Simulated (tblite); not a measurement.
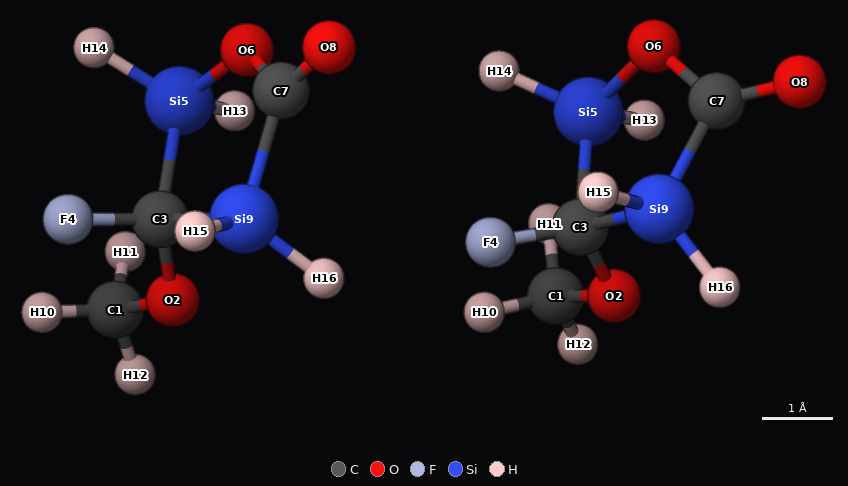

Two geometries of C₃H₇FO₃Si₂, drawn at one scale. One is the start of a relaxation, the other its converged end. The picture is a ball-and-stick view, seen from a free direction.

Computed with GFN2-xTB geometry optimisation, gas phase (tblite). 

Question: Which of the two is the end point?

Answer: The left one is the relaxed one. O8 moves most after the best rigid fit: 1.10 Å. By element the largest moves are O 1.10 Å, H 0.64 Å, C 0.34 Å, F 0.33 Å, Si 0.31 Å. Among the contacts that change: C7–Si9 1.829 → 1.934 Å, Si5–O6 1.734 → 1.640 Å, C3–Si5 1.864 → 1.943 Å, C7–O8 1.261 → 1.197 Å. Bond angles that change, for instance: Si5–O6–C7 111.5° → 125.0°, C1–O2–C3 106.4° → 115.5°, O2–C3–Si5 109.4° → 118.5°. Among other motions, torsion angles change about C7–Si9 by about 45°, O6–C7 by about 45°, Si5–O6 by about 30°. Over 117 geometry steps the energy falls by 28.7 kcal/mol.

The GFN2-xTB geometry optimisation behind this (16 atoms in its input) took 0.95 s (wall time) on one thread of Arm Neoverse V1, with a peak memory of 0.18 GiB. The host was shared with other jobs, which can slow a run.
